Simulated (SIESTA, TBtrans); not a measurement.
**Transport through 1 layer of Pt in Ni(100), on the host's in-plane sites, first of a series**

How does the conductance change along a series of junctions, the first being 1 layer of Pt in Ni(100), on the host's in-plane sites? The current runs along the third cell vector; the first and last atoms are layers of the leads.

Method: PBEsol, numerical atomic orbitals (DZP), PseudoDojo norm-conserving files converted to PSML; Green functions with half-infinite leads, in the first sound run; inputs show where later runs differ, in SIESTA 5.4.2 and TBtrans 5.4.2.

## 1. The structure

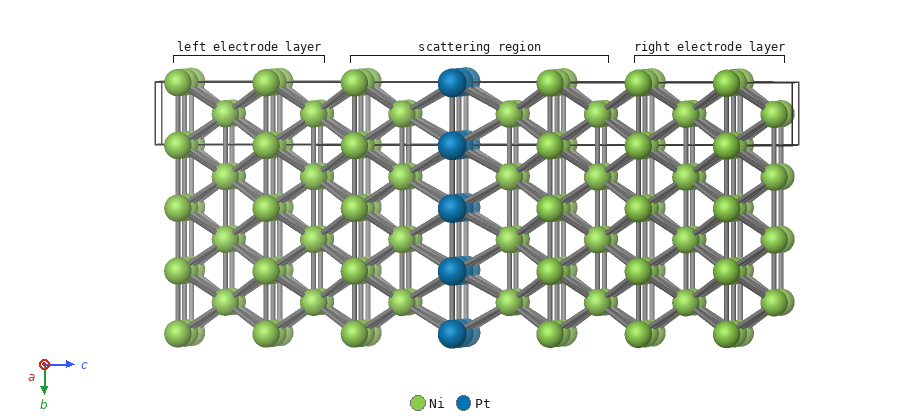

Start, viewed from the side, with the c axis across the page; nickel green, platinum blue. 2×4×1 cells are drawn. Some periodic images of atoms are drawn too.

The cell holds 14 atoms: 13 Ni and 1 Pt. Cell: a = 2.489 Å, b = 2.489 Å, c = 25.405 Å, α = 90.0°, β = 90.0°, γ = 90.0°. Regions: left electrode layer, 4 atoms (4 Ni); scattering region, 6 atoms (5 Ni and 1 Pt); right electrode layer, 4 atoms (4 Ni). The structure's axis is c.

Structure file:

```xyz
14
Lattice="2.4890 0.0000 0.0000 0.0000 2.4890 0.0000 0.0000 0.0000 25.4050" Properties=species:S:1:pos:R:3 pbc="T T T"
Ni    0.0000    0.0000    0.8800
Ni    1.2445    1.2445    2.6400
Ni    0.0000    0.0000    4.4000
Ni    1.2445    1.2445    6.1600
Ni    0.0000    0.0000    7.9200
Ni    1.2445    1.2445    9.6800
Pt    0.0000    0.0000   11.8225
Ni    1.2445    1.2445   13.9650
Ni    0.0000    0.0000   15.7250
Ni    1.2445    1.2445   17.4850
Ni    0.0000    0.0000   19.2450
Ni    1.2445    1.2445   21.0050
Ni    0.0000    0.0000   22.7650
Ni    1.2445    1.2445   24.5250
```

## 2. Bulk run of the lead

First the electrode alone: a periodic run of one principal layer, saved for the self-energies. Its Fermi level is the reference for all that follows.

Contents of ELEC.fdf:

```
SystemLabel ELEC
NumberOfAtoms 4
NumberOfSpecies 2
%block ChemicalSpeciesLabel
  1 28 Ni
  2 78 Pt
%endblock ChemicalSpeciesLabel
LatticeConstant 1.0 Ang
%block LatticeVectors
  2.489016 0.000000 0.000000
  0.000000 2.489016 0.000000
  0.000000 0.000000 7.040000
%endblock LatticeVectors
AtomicCoordinatesFormat Ang
%block AtomicCoordinatesAndAtomicSpecies
  0.000000 0.000000 0.880000 1
  1.244508 1.244508 2.640000 1
  0.000000 0.000000 4.400000 1
  1.244508 1.244508 6.160000 1
%endblock AtomicCoordinatesAndAtomicSpecies
%block DM.InitSpin
  1 0.70
  2 0.70
  3 0.70
  4 0.70
%endblock DM.InitSpin
XC.Functional GGA
XC.Authors PBEsol
PAO.BasisSize DZP
PAO.EnergyShift 0.01 Ry
PAO.SplitNorm 0.15
Mesh.Cutoff 300 Ry
ElectronicTemperature 300 K
Spin polarized
MaxSCFIterations 200
SCF.MustConverge true
SCF.DM.Tolerance 0.0001
SCF.H.Tolerance 0.001 eV
SCF.Mixer.Method Pulay
SCF.Mixer.Weight 0.05
SCF.Mixer.History 10
WriteMullikenPop 1
%block kgrid.MonkhorstPack
  10 0 0 0.0
  0 10 0 0.0
  0 0 14 0.0
%endblock kgrid.MonkhorstPack
Diag.ParallelOverK true
TS.HS.Save true
TS.DE.Save true
```

Started as:

```bash
> OMP_NUM_THREADS=1 mpirun -n 4 siesta ELEC.fdf > s0.lead.out
```

Output:

```text
[set-up: chosen lines alone; mixer, timer, moment and ruler lines and repeats of a warning are left out throughout]
                           *  WELCOME TO SIESTA  *
reinit: Reading from file ELEC.fdf
reinit: System Label: ELEC
Semicore shell(s) with  8 electrons included in the valence for Ni
Semicore shell(s) with  8 electrons included in the valence for Pt
%block PAO.Basis                 # Define Basis set
# WARNING: This information might be incomplete!
Ni                    5                    # Species label, number of l-shells
 n=3   0   1                         # n, l, Nzeta
   2.213
   1.000
 n=4   0   2                         # n, l, Nzeta
   6.142      4.440
   1.000      1.000
 n=3   1   1                         # n, l, Nzeta
   2.442
   1.000
 n=4   1   1                         # n, l, Nzeta
   6.142
   1.000
 n=3   2   2                         # n, l, Nzeta
   3.774      2.325
   1.000      1.000
Pt                    5                    # Species label, number of l-shells
 n=5   0   1                         # n, l, Nzeta
   2.496
   1.000
 n=6   0   2                         # n, l, Nzeta
   6.342      4.621
   1.000      1.000
 n=5   1   1                         # n, l, Nzeta
   2.949
   1.000
 n=6   1   1                         # n, l, Nzeta
   6.342
   1.000
 n=5   2   2                         # n, l, Nzeta
   4.849      3.270
   1.000      1.000
%endblock PAO.Basis
siesta: System type = bulk
initatomlists: Number of atoms, orbitals, and projectors:      4    76    72
redata: Spin configuration                          = collinear
redata: Mesh Cutoff                                 =   300.0000 Ry
redata: Max. number of SCF Iter                     =      200
Total number of electrons:    72.000000
siesta: k-grid: Number of k-points = 760
Attempting to read DM from file... Failed...
InitMesh: MESH = 30 x 30 x 80 = 72000
InitMesh: Mesh cutoff (required, used) =   300.000   356.892 Ry
[...]
iscf     Eharris(eV)        E_KS(eV)     FreeEng(eV)     dDmax    Ef(eV) dHmax(eV)
   scf:    1   -18197.405217   -18226.886973   -18226.899819  0.746579 -1.043590 13.959998
   scf:    2   -18236.182659   -18231.684869   -18231.697939  0.112676 -1.499305 11.722695
   scf:    3   -18245.649529   -18242.856055   -18242.871522  0.469416 -3.851381  0.335612
   scf:    4   -18242.871287   -18242.868708   -18242.884034  0.014764 -3.769651  0.331333
   scf:    5   -18242.892817   -18242.880759   -18242.895895  0.023182 -3.745662  0.101987
   scf:    6   -18242.881809   -18242.881355   -18242.896494  0.001726 -3.755289  0.061950
   scf:    7   -18242.883009   -18242.882180   -18242.897177  0.007044 -3.765745  0.022297
mix: Pulay -- inversion failed, > SVD [rank/size] 4 / 6
   scf:    8   -18242.882216   -18242.882208   -18242.897207  0.000732 -3.762086  0.007187
   scf:    9   -18242.882211   -18242.882209   -18242.897209  0.000035 -3.761868  0.006709
   scf:   10   -18242.882212   -18242.882210   -18242.897210  0.000030 -3.761689  0.006380
   scf:   11   -18242.882213   -18242.882212   -18242.897211  0.000029 -3.761517  0.006068
   scf:   12   -18242.882212   -18242.882212   -18242.897212  0.000061 -3.761048  0.004469
   scf:   13   -18242.882230   -18242.882220   -18242.897221  0.000461 -3.758702  0.001740
   scf:   14   -18242.882229   -18242.882225   -18242.897222  0.000130 -3.758066  0.001764
   scf:   15   -18242.882226   -18242.882225   -18242.897222  0.000095 -3.757634  0.000464
SCF Convergence by DM+H criterion
max |DM_out - DM_in|         :     0.0000952428
max |H_out - H_in|      (eV) :     0.0004635515
SCF cycle converged after 15 iterations
[...]
siesta: E_KS(eV) =           -18242.8822
[...]
Max    0.000019    constrained
[...]
siesta: Final energy (eV):
siesta:  Band Struct. =   -2711.379089
siesta:       Kinetic =    8609.530381
siesta:       Hartree =    5079.116943
siesta:         Edftu =       0.000000
siesta:       Eso     =       0.000000
siesta:    Ext. field =       0.000000
siesta:         Exch. =   -2180.408888
siesta:         Corr. =    -130.592897
siesta:     Bulk bias =       0.000000
siesta:   Exch.-corr. =   -2311.001785
siesta:  Ion-electron =  -19075.329921
siesta:       Ion-ion =  -10545.197844
siesta:       Ekinion =       0.000000
siesta: D3 dispersion =       0.000000
siesta:         Total =  -18242.882225
siesta:         Fermi =      -3.757634
[...]
WARNING: BASIS_ENTHALPY and BASIS_HARRIS_ENTHALPY files are deprecated. They will be removed in future releases.
[...]
Mulliken Atomic Populations:
Atom #   charge [q] valence [e]      Sz [e]  Species
     1    -0.000007   18.000007    0.675839  Ni
     2    -0.000007   18.000007    0.675839  Ni
     3     0.000007   17.999993    0.675849  Ni
     4     0.000007   17.999993    0.675849  Ni
-------------------------------------------
 Total     0.000000                2.703375
[...]
Job completed
Job completed
```

The job ended after 37 s (4 MPI ranks of Arm Neoverse V1, shared host; peak memory 0.73 GiB).

This step gave:

* free energy: -18242.8972 eV
* Fermi energy: -3.758 eV
* orbitals: 76
* largest coupling past the next principal layer: 0 eV

SIESTA lists orbital radii in bohr. The longest on the lead's atoms, 6.14 bohr, is 3.25 Å, so two such orbitals overlap up to 6.50 Å; the nearest atoms of layers two apart are 8.97 Å apart. The projectors of the pseudopotentials let the Hamiltonian reach a little farther than the overlap.

A principal layer may touch only the next one. The stored Hamiltonian has no element past the next layer.

## 3. Self-consistent junction, 0 V, 14 atoms, case layers 1

This step: PBEsol, numerical atomic orbitals (DZP), PseudoDojo norm-conserving files converted to PSML; periodic run of the junction (SIESTA 5.4.2).

The junction runs as a periodic cell, and its Hamiltonian is saved for the transmission.

Contents of DEV.fdf:

```
SystemLabel DEV
NumberOfAtoms 14
NumberOfSpecies 2
%block ChemicalSpeciesLabel
  1 28 Ni
  2 78 Pt
%endblock ChemicalSpeciesLabel
LatticeConstant 1.0 Ang
%block LatticeVectors
  2.489016 0.000000 0.000000
  0.000000 2.489016 0.000000
  0.000000 0.000000 25.404970
%endblock LatticeVectors
AtomicCoordinatesFormat Ang
%block AtomicCoordinatesAndAtomicSpecies
  0.000000 0.000000 0.880000 1
  1.244508 1.244508 2.640000 1
  0.000000 0.000000 4.400000 1
  1.244508 1.244508 6.160000 1
  0.000000 0.000000 7.920000 1
  1.244508 1.244508 9.680000 1
  0.000000 0.000000 11.822485 2
  1.244508 1.244508 13.964970 1
  0.000000 0.000000 15.724970 1
  1.244508 1.244508 17.484970 1
  0.000000 0.000000 19.244970 1
  1.244508 1.244508 21.004970 1
  0.000000 0.000000 22.764970 1
  1.244508 1.244508 24.524970 1
%endblock AtomicCoordinatesAndAtomicSpecies
%block DM.InitSpin
  1 0.70
  2 0.70
  3 0.70
  4 0.70
  5 0.70
  6 0.70
  8 0.70
  9 0.70
  10 0.70
  11 0.70
  12 0.70
  13 0.70
  14 0.70
%endblock DM.InitSpin
XC.Functional GGA
XC.Authors PBEsol
PAO.BasisSize DZP
PAO.EnergyShift 0.01 Ry
PAO.SplitNorm 0.15
Mesh.Cutoff 300 Ry
ElectronicTemperature 300 K
Spin polarized
MaxSCFIterations 200
SCF.MustConverge true
SCF.DM.Tolerance 0.0001
SCF.H.Tolerance 0.001 eV
SCF.Mixer.Method Pulay
SCF.Mixer.Weight 0.05
SCF.Mixer.History 10
WriteMullikenPop 1
%block kgrid.MonkhorstPack
  10 0 0 0.0
  0 10 0 0.0
  0 0 2 0.0
%endblock kgrid.MonkhorstPack
%block TS.Elecs
  Left
  Right
%endblock TS.Elecs
%block TS.Elec.Left
  HS ELEC.TSHS
  DM-init bulk
  chemical-potential Left
  semi-inf-direction -A3
  electrode-position 1
  bulk true
  Eta 0.0001 eV
  Out-of-core true
  tbt.Out-of-core false
%endblock TS.Elec.Left
%block TS.Elec.Right
  HS ELEC.TSHS
  DM-init bulk
  chemical-potential Right
  semi-inf-direction +A3
  electrode-position end -1
  bulk true
  Eta 0.0001 eV
  Out-of-core true
  tbt.Out-of-core false
%endblock TS.Elec.Right
%block TS.ChemPots
  Left
  Right
%endblock TS.ChemPots
%block TS.ChemPot.Left
  mu V/2
  contour.eq
    begin
      C-Left
      T-Left
    end
%endblock TS.ChemPot.Left
%block TS.Contour.C-Left
  part circle
  from -130.0 eV + V/2 to -10 kT + V/2
  points 40
  method g-legendre
%endblock TS.Contour.C-Left
%block TS.Contour.T-Left
  part tail
  from prev to inf
  points 10
  method g-fermi
%endblock TS.Contour.T-Left
%block TS.ChemPot.Right
  mu -V/2
  contour.eq
    begin
      C-Right
      T-Right
    end
%endblock TS.ChemPot.Right
%block TS.Contour.C-Right
  part circle
  from -130.0 eV - V/2 to -10 kT - V/2
  points 40
  method g-legendre
%endblock TS.Contour.C-Right
%block TS.Contour.T-Right
  part tail
  from prev to inf
  points 10
  method g-fermi
%endblock TS.Contour.T-Right
TS.Elecs.Neglect.Principal true
TS.Contours.Eq.Pole 2.5 eV
%block TS.Contours.nEq
  neq
%endblock TS.Contours.nEq
%block TS.Contour.nEq.neq
  part line
  from -|V|/2 - 5 kT to |V|/2 + 5 kT
  delta 0.02 eV
  method mid-rule
%endblock TS.Contour.nEq.neq
Diag.ParallelOverK true
SaveElectrostaticPotential true
DM.UseSaveDM true
SolutionMethod diagon
TS.HS.Save true
```

Started as:

```bash
> OMP_NUM_THREADS=1 mpirun -n 4 siesta DEV.fdf > s0.scf0.out
```

Output:

```text
[set-up: chosen lines alone; mixer, timer, moment and ruler lines and repeats of a warning are left out throughout]
                           *  WELCOME TO SIESTA  *
reinit: Reading from file DEV.fdf
reinit: System Label: DEV
Semicore shell(s) with  8 electrons included in the valence for Ni
Semicore shell(s) with  8 electrons included in the valence for Pt
# WARNING: This information might be incomplete!
siesta: System type = bulk
initatomlists: Number of atoms, orbitals, and projectors:     14   266   266
redata: Spin configuration                          = collinear
redata: Mesh Cutoff                                 =   300.0000 Ry
redata: Max. number of SCF Iter                     =      200
Total number of electrons:   252.000000
siesta: k-grid: Number of k-points = 116
Attempting to read DM from file... Failed...
InitMesh: MESH = 30 x 30 x 270 = 243000
InitMesh: Mesh cutoff (required, used) =   300.000   312.171 Ry
[...]
iscf     Eharris(eV)        E_KS(eV)     FreeEng(eV)     dDmax    Ef(eV) dHmax(eV)
   scf:    1   -62394.424152   -62689.456293   -62689.508776  0.754001 -0.954204122.068226
   scf:    2   -42632.663665   -56467.287662   -56467.320473  0.672697  0.065691765.746394
   scf:    3   -61389.743896   -62437.608784   -62437.668877  0.724851 -1.219499101.950192
   scf:    4   -62763.575960   -62774.348309   -62774.394448  0.255180 -1.427834 56.308644
   scf:    5   -62816.735137   -62810.955770   -62811.006819  0.109450 -1.640583 15.799638
   scf:    6   -62735.284450   -62792.649101   -62792.702193  0.119665 -2.159151 54.682498
   scf:    7   -62794.160999   -62811.041758   -62811.093526  0.050294 -2.268831 41.687173
   scf:    8   -62713.865966   -62807.836613   -62807.888068  0.176136 -3.130374 46.936857
   scf:    9   -62784.140613   -62830.100664   -62830.158250  0.139086 -3.459874 29.889737
   scf:   10   -62801.302881   -62820.849650   -62820.908082  0.064187 -3.575786 40.436843
   scf:   11   -62611.608605   -62785.637433   -62785.687553  0.126767 -3.579182 65.865195
   scf:   12   -62821.055885   -62839.129007   -62839.186649  0.088711 -3.574373 10.192773
   scf:   13   -62840.276567   -62840.327498   -62840.384742  0.009178 -3.579014  0.786169
   scf:   14   -62839.501978   -62840.086586   -62840.143966  0.024845 -3.584522  5.122025
   scf:   15   -62840.263159   -62840.182309   -62840.239588  0.004724 -3.586054  4.096492
   scf:   16   -62840.452819   -62840.356389   -62840.413498  0.003763 -3.584537  1.634017
   scf:   17   -62840.400194   -62840.385466   -62840.442443  0.004649 -3.586115  0.532845
   scf:   18   -62840.389811   -62840.388727   -62840.445648  0.001257 -3.581667  0.275430
   scf:   19   -62840.390004   -62840.389564   -62840.446471  0.001114 -3.582822  0.294919
   scf:   20   -62840.382933   -62840.390000   -62840.446795  0.003265 -3.579920  0.620972
   scf:   21   -62840.390094   -62840.390436   -62840.447207  0.001198 -3.579383  0.623196
   scf:   22   -62840.396870   -62840.395793   -62840.452565  0.001439 -3.578401  0.128063
   scf:   23   -62840.397904   -62840.396934   -62840.453655  0.002329 -3.577244  0.124497
   scf:   24   -62840.397709   -62840.397345   -62840.454047  0.000664 -3.577165  0.078762
[... further lines left out ...]
   scf:   34   -62840.399335   -62840.399118   -62840.455518  0.000651 -3.572645  0.008553
   scf:   35   -62840.399203   -62840.399160   -62840.455536  0.000174 -3.572332  0.008044
   scf:   36   -62840.399214   -62840.399187   -62840.455547  0.000152 -3.572199  0.009053
   scf:   37   -62840.399212   -62840.399200   -62840.455552  0.000083 -3.572199  0.009770
   scf:   38   -62840.399417   -62840.399303   -62840.455581  0.000521 -3.571610  0.006380
   scf:   39   -62840.399291   -62840.399297   -62840.455581  0.000087 -3.571709  0.003123
   scf:   40   -62840.399337   -62840.399317   -62840.455584  0.000110 -3.571558  0.004027
   scf:   41   -62840.399334   -62840.399326   -62840.455586  0.000049 -3.571473  0.003729
   scf:   42   -62840.399350   -62840.399338   -62840.455588  0.000078 -3.571332  0.005620
   scf:   43   -62840.399345   -62840.399341   -62840.455589  0.000036 -3.571279  0.004764
   scf:   44   -62840.399349   -62840.399345   -62840.455588  0.000040 -3.571242  0.003632
   scf:   45   -62840.399347   -62840.399346   -62840.455589  0.000016 -3.571226  0.003632
   scf:   46   -62840.399361   -62840.399354   -62840.455590  0.000042 -3.571128  0.002662
   scf:   47   -62840.399393   -62840.399373   -62840.455592  0.000167 -3.570905  0.002092
   scf:   48   -62840.399368   -62840.399371   -62840.455593  0.000087 -3.570949  0.005352
   scf:   49   -62840.399382   -62840.399376   -62840.455593  0.000033 -3.570871  0.002489
   scf:   50   -62840.399377   -62840.399377   -62840.455593  0.000010 -3.570863  0.002288
   scf:   51   -62840.399371   -62840.399374   -62840.455594  0.000059 -3.570908  0.003135
   scf:   52   -62840.399386   -62840.399380   -62840.455594  0.000057 -3.570835  0.002707
   scf:   53   -62840.399380   -62840.399380   -62840.455594  0.000022 -3.570840  0.001216
   scf:   54   -62840.399375   -62840.399377   -62840.455594  0.000030 -3.570893  0.001632
   scf:   55   -62840.399374   -62840.399376   -62840.455594  0.000023 -3.570926  0.001499
   scf:   56   -62840.399379   -62840.399378   -62840.455594  0.000022 -3.570900  0.001024
   scf:   57   -62840.399378   -62840.399378   -62840.455594  0.000006 -3.570905  0.000773
SCF Convergence by DM+H criterion
max |DM_out - DM_in|         :     0.0000062129
max |H_out - H_in|      (eV) :     0.0007727040
SCF cycle converged after 57 iterations
[...]
siesta: E_KS(eV) =           -62840.3994
[...]
Max    0.442775    constrained
[...]
siesta: Final energy (eV):
siesta:  Band Struct. =   -9382.646494
siesta:       Kinetic =   29000.826173
siesta:       Hartree =   18534.652056
siesta:         Edftu =       0.000000
siesta:       Eso     =       0.000000
siesta:    Ext. field =       0.000000
siesta:         Exch. =   -7687.854525
siesta:         Corr. =    -466.716374
siesta:     Bulk bias =       0.000000
siesta:   Exch.-corr. =   -8154.570899
siesta:  Ion-electron =  -67176.014121
siesta:       Ion-ion =  -35045.292586
siesta:       Ekinion =       0.000000
siesta: D3 dispersion =       0.000000
siesta:         Total =  -62840.399378
siesta:         Fermi =      -3.570905
siesta: Atomic forces (eV/Ang):
siesta:      1   -0.000000    0.000000   -0.002837
siesta:      2   -0.000000    0.000000    0.010766
siesta:      3    0.000000    0.000000   -0.017041
siesta:      4    0.000000    0.000000    0.018999
siesta:      5    0.000000   -0.000000    0.033516
siesta:      6   -0.000000    0.000000    0.442775
siesta:      7   -0.000000    0.000000    0.000820
siesta:      8   -0.000000   -0.000000   -0.422399
siesta:      9    0.000000   -0.000000   -0.031889
siesta:     10   -0.000000   -0.000000   -0.016731
siesta:     11   -0.000000   -0.000000    0.001830
siesta:     12    0.000000    0.000000    0.009756
siesta:     13    0.000000   -0.000000   -0.004953
siesta:     14   -0.000000   -0.000000   -0.004739
siesta: ----------------------------------------
siesta:    Tot   -0.000000   -0.000000    0.017871
[...]
WARNING: BASIS_ENTHALPY and BASIS_HARRIS_ENTHALPY files are deprecated. They will be removed in future releases.
[...]
Mulliken Atomic Populations:
Atom #   charge [q] valence [e]      Sz [e]  Species
     1    -0.000312   18.000312    0.677712  Ni
     2    -0.000135   18.000135    0.674897  Ni
     3    -0.000884   18.000884    0.672237  Ni
     4     0.001325   17.998675    0.674873  Ni
     5    -0.039381   18.039381    0.700311  Ni
     6     0.103743   17.896257    0.669370  Ni
     7    -0.128832   18.128832    0.122612  Pt
     8     0.103346   17.896654    0.669367  Ni
     9    -0.039422   18.039422    0.700314  Ni
    10     0.002118   17.997882    0.674855  Ni
    11    -0.001613   18.001613    0.672262  Ni
    12    -0.000242   18.000242    0.674891  Ni
    13     0.000228   17.999772    0.677711  Ni
    14     0.000060   17.999940    0.677693  Ni
-------------------------------------------
 Total    -0.000000                8.939105
[...]
Job completed
Job completed
```

Run time: 5.3 min. Hardware: 4 MPI ranks; peak memory 0.9 GiB.

This step gave:

- free energy: -62840.4556 eV
- Fermi energy: -3.571 eV
- orbitals: 266

Mulliken moment by atom:

```
atom  Mulliken moment (μB)
 Ni1                 0.678
 Ni2                 0.675
 Ni3                 0.673
 Ni4                 0.675
 Ni5                 0.700
 Ni6                 0.670
 Pt7                 0.123
 Ni8                 0.669
 Ni9                 0.700
Ni10                 0.674
Ni11                 0.672
Ni12                 0.675
Ni13                 0.678
Ni14                 0.678
```

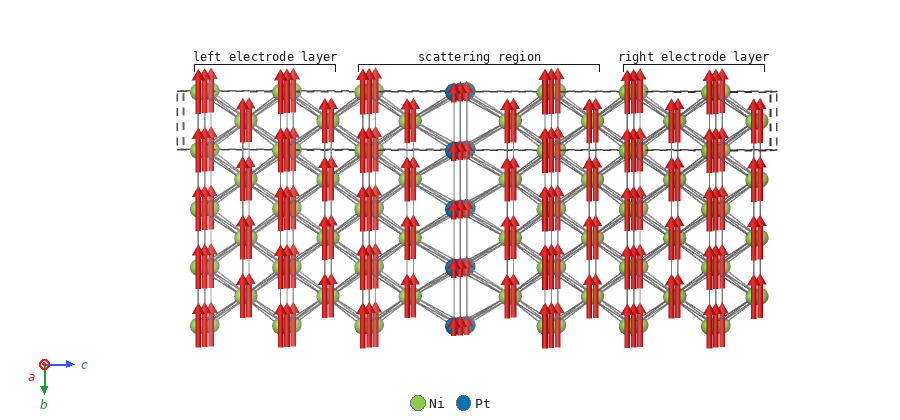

Mulliken moment as arrows, the longest 0.7 μB. Up and down stand for the sign. Arrows give size and sign along the axis of quantisation, drawn up and down the page. Each arrow also spans its atom, so small moments look longer than they are. 2×4×1 cells are drawn. Some periodic images of atoms are drawn too.

This run is periodic; the leads' self-energies come in only at the next step.

[end of part 1 of 4]

[Logs are printed without paths, hosts, clocks, repeated set-up lines and the standing remarks that a program may print on its own settings, such as how far it seeks lower states.]

[Hosts, paths, dates, database ids (printed as entryN), source tags and the programs' standing remarks are cut or masked in the printed files.]

[The hand estimate by Mott's formula is printed only where it lies within 25 % of the full integral.]
